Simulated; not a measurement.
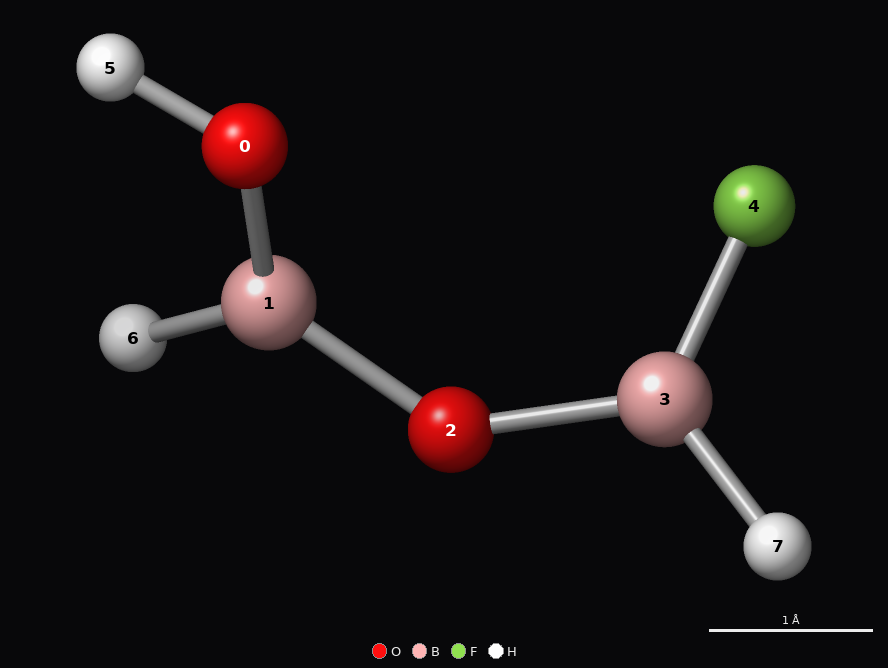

The picture shows the input geometry. Atoms are numbered from 0, in the order of the input.

Input:

```yaml
crystal:
  periodic: [false, false, false]
  atoms:
    - {symbol: O, position_ang: [1.100492, 0.910686, 0.790895]}
    - {symbol: B, position_ang: [-0.209591, 0.577856, 0.764466]}
    - {symbol: O, position_ang: [-0.581673, -0.551140, 0.093751]}
    - {symbol: B, position_ang: [-0.252533, -1.151089, -1.064105]}
    - {symbol: F, position_ang: [0.241385, -0.436815, -2.066851]}
    - {symbol: H, position_ang: [1.277635, 1.700161, 1.306088]}
    - {symbol: H, position_ang: [-1.044664, 1.212017, 1.342469]}
    - {symbol: H, position_ang: [-0.438750, -2.318775, -1.222414]}
basis:
  gaussian: {orbitals: "6-31G*"}
hamiltonian: {xc: {name: revPBE}, dispersion: d3bjatm}
md: {timestep: 0.5 fs, n_steps: 30, ensemble: nvt_langevin, temperature: 300, initial_velocities: maxwell_boltzmann, friction: 0.01, seed: 678}
```

It was started with:

```sh
dft run in.yaml --threads 2 --pin off --events-out ev --progress --plain --max-ram 4352MiB
```

Result (its end):

```
mean field -8214.29710190 eV, -301.8698506444 hartree, gradient 1.6e-5 eV, S^2 0.000000; 1 other end points of the search recorded, 0 dependent functions left out
the calculation of the forces begins
reference -8214.29713233 eV, -301.8698517625 hartree; 19, 19 occupied and 62, 62 virtual orbitals, 816 factors
md step    30: t =    15.00 fs  T =   190.9 K  F+E_penalty+E_count = -8214.57011543 eV  E_kin = 0.197443 eV  (27 SCF iters)
Total energy: -8214.57014586 eV, -301.8798848245 hartree
Atom 0 at     1.066797     0.951474     0.747570 Å, force     0.388369     1.337826     1.125354 eV/Å
Atom 1 at    -0.245854     0.614166     0.816575 Å, force     0.096600    -1.574734    -0.518648 eV/Å
Atom 2 at    -0.500666    -0.584016     0.152911 Å, force    -0.952228    -0.016516    -0.473571 eV/Å
Atom 3 at    -0.296740    -1.161621    -1.070022 Å, force     0.637173     0.566480     0.136964 eV/Å
Atom 4 at     0.282107    -0.461611    -2.087677 Å, force    -0.470174    -0.320754     0.444954 eV/Å
Atom 5 at     1.195868     1.652721     1.434434 Å, force     0.311261    -0.109321    -0.516679 eV/Å
Atom 6 at    -1.112683     1.109742     1.488747 Å, force     0.071374     0.222672    -0.055904 eV/Å
Atom 7 at    -0.575101    -2.316295    -1.215722 Å, force    -0.082376    -0.105653    -0.142470 eV/Å
Dipole moment:    -0.006817     0.332138     0.372333 e Å
```

The run converged.

Time and hardware: the run behind this (8 atoms in its input) took 27 s of wall time on 2 threads of Arm Neoverse V2. The host was shared with other jobs. The program was a development build.
